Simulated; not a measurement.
# The potential across three layers of puckered GeS

Three layers of puckered GeS between vacuum on both sides (PBE-D3(BJ), 10 × 12 k-points in the plane). The curve is the electrostatic potential energy of an electron, averaged over planes parallel to the surface; zero is the valence edge.

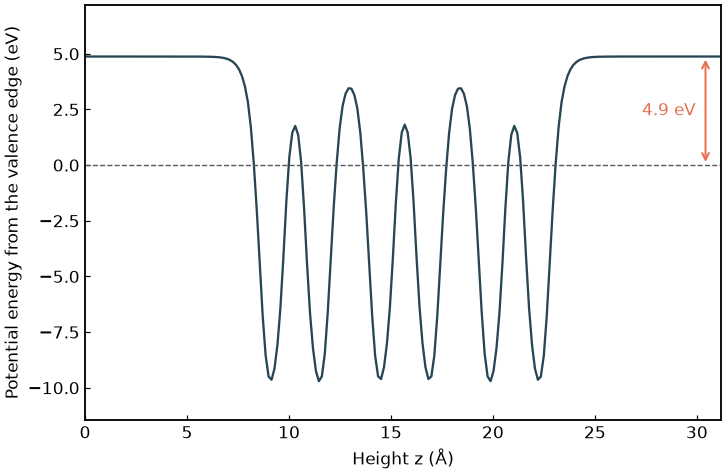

Away from the layers the potential is flat, and its height above the valence edge is the ionisation energy: 4.9 eV on both faces. Near the atoms the curve depends on how their cores are smoothed; only its flat parts count here. PBE puts the valence edge too high as a rule, so measured ionisation energies tend to be larger. Whether such a sheet can be made isn't tested here.

Unless a measurement is named, the values are calculated.

Run time: 2.4 min on 4 threads of Intel Xeon at 2.50GHz (Skylake/Cascade Lake), shared host (SCF, bands and DOS, PBE-D3(BJ), GeS, 12 atoms, k-mesh 10×12×1, cutoff 420 eV).
